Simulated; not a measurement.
# Sb monolayer: heat capacity C_V against temperature, fitted and tested on a withheld row

System: Sb monolayer, 2 Sb in the cell. Cell as run: a = 4.043, b = 4.043, c = 27.080 Å, angles 90.0, 90.0, 120.0°, 2 atoms. From the study “Sb monolayer: phonons and vibrational spectra”.

Method: DFT PBEsol, scalar-relativistic, plane waves, PAW. Settings shared by all rows: cutoff 420 eV, 9×9×1 k-mesh, 3×3×1 q-mesh, fixed occupations. Values taken over the cell's volume include its vacuum. The program's warnings: symmetry narrowed by fft grid. In a sheet or slab the interpolated bending branch near Γ is rough, since the rotational sum rule isn't imposed. Spin-orbit coupling is left out, which can matter for the heavy elements here. The starting cell was built on a prototype and not taken from a measurement. These are harmonic frequencies at zero temperature: anharmonic shifts, linewidths and thermal expansion are left out.

Harmonic thermodynamic functions per atom, from the density of states. Interpolated from a 3×3×1 q mesh.

Results; the value marked ? is withheld:

```tsv
temperature (K)	heat capacity C_V (J/mol-atom/K)
0	0.00
100	19.90
200	23.39
300	?
400	24.51
500	24.65
600	24.73
700	24.77
800	24.80
900	24.82
1000	24.84
```

Choose a law, fit it, and give the withheld heat capacity C_V (temperature = 300 K).

**Law.** At high temperature the harmonic heat capacity approaches 3R as C_V = 3R (1 − Θ²/20T² + b/T⁴), a parabola in 1/T², with Θ the second-moment Debye temperature. Only rows above 0.85 × 3R are used. In symbols, C_V = c0 + c1 w + c2 w², w = 10⁴/T², with heat capacity C_V in J/mol-atom/K.

**Fit.** Least squares on 8 rows gives c0 = 24.8999, c1 = -6.2872 and c2 = 0.99071.

```tsv
temperature (K)	w	computed	fit	computed − fit
200	0.25	23.39	23.390	0.000
400	0.0625	24.51	24.511	-0.001
500	0.04	24.65	24.650	0.000
600	0.027778	24.73	24.726	0.004
700	0.020408	24.77	24.772	-0.002
800	0.015625	24.80	24.802	-0.002
900	0.012346	24.82	24.822	-0.002
1000	0.01	24.84	24.837	0.003
```

The intercept, 24.9, stands against 3R = 24.94 J/(mol K). From the linear term, Θ = √(−20 × 10⁴ c1 / c0) = 225 K.

**Prediction.** At temperature = 300 K, w = 0.11111, so the law predicts 24.214 J/mol-atom/K. The computed value is 24.21 J/mol-atom/K, within one unit of its last digit of the prediction. The row lies between fitted rows, so this is an interpolation. The miss is of the size of the rounding of the printed values.

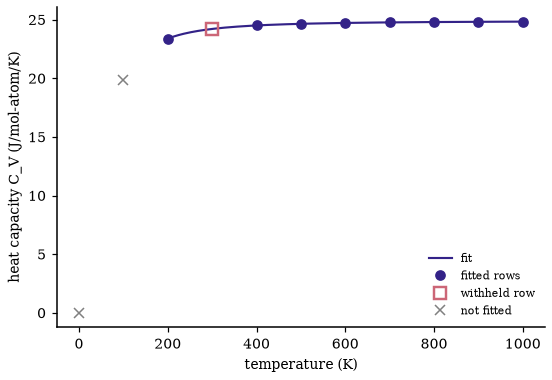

The rows, the fitted law and the withheld row.

The run (DFPT phonons, PBEsol, Sb, 2 atoms, k-mesh 9×9×1, cutoff 420 eV, q-mesh 3×3×1) took 73 s on 8 threads of Intel Xeon Platinum 8488C (Sapphire Rapids), shared host.

[Logs are printed without paths, hosts, clocks, repeated set-up lines and the standing remarks that a program may print on its own settings, such as how far it seeks lower states.]

[Hosts, paths, dates, database ids (printed as entryN), source tags and the programs' standing remarks are cut or masked in the printed files.]
